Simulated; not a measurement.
Below: the Lowdin charge (valence less population) of Si63C (random alloy of the diamond Si-C (dilute carbon) line, x = 0.0156), space group P1.

Computed with an electronic-structure code: Kohn-Sham DFT, PBE, PAW (set soft_2), plane waves. Settings: cutoff 420 eV, 1×1×1 k-mesh, Gaussian occupations, smearing width 0.025 eV, threads 4, repeats 1×1×1, PAW set soft 2. One k-point samples the zone, so gaps and level spacings can miss the band edges. The host structure and its lattice constant were typed by rule, without a check against the phase diagram. Only the Γ point is sampled, in a cell whose shortest periodic width is 11 Å.

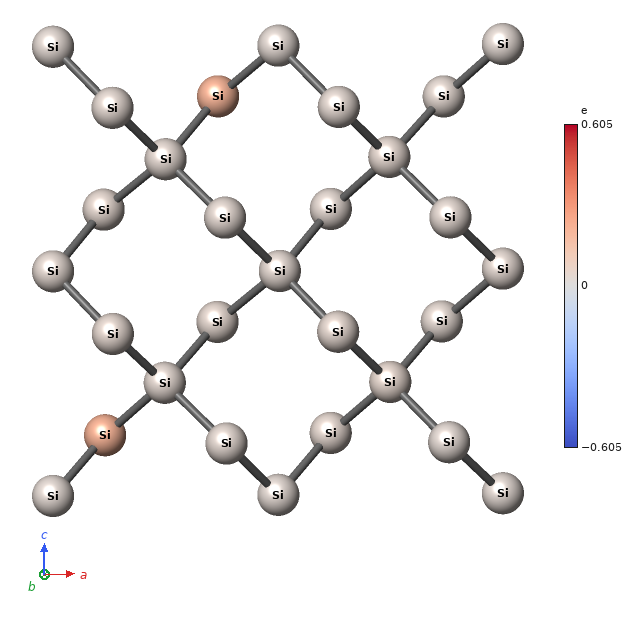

Atoms coloured by Lowdin charge (valence less population). Drawn is a slice 5 Å thick, seen along the normal of the ac plane.

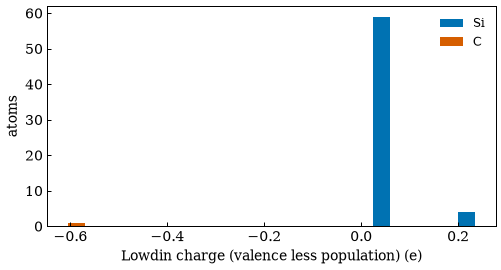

Lowdin charge (valence less population) as a stacked histogram.

**Question.** Read off the main features.

Electrons move towards the most electronegative element, C, which turns negative. Of the Lowdin charge (valence less population) by atom, the largest in size is -0.605 e, on C23; means by element: Si 0.047, C -0.605.

Measured cost of this study's runs, whether or not they are used above (Si63C, 64 atoms, k-mesh 1×1×1), all on 4 threads of Arm Neoverse V1, shared host:

| run | level | cutoff | runs | wall time |
| --- | --- | --- | --- | --- |
| SCF and DOS | PBE | 420 eV | 1 | 13 s |
| SCF | PBE | 750 eV | 1 | 14 s |
| SCF | PBE, medium-accuracy support functions | 420 eV | 7 | 44 s to 3.5 min each |
| SCF | PBE, low-accuracy support functions | 420 eV | 1 | 46 s |
| SCF | PBE, high-accuracy support functions | 420 eV | 1 | 4.1 min |

[Hosts, paths, dates, database ids (printed as entryN), source tags and the programs' standing remarks are cut or masked in the printed files.]
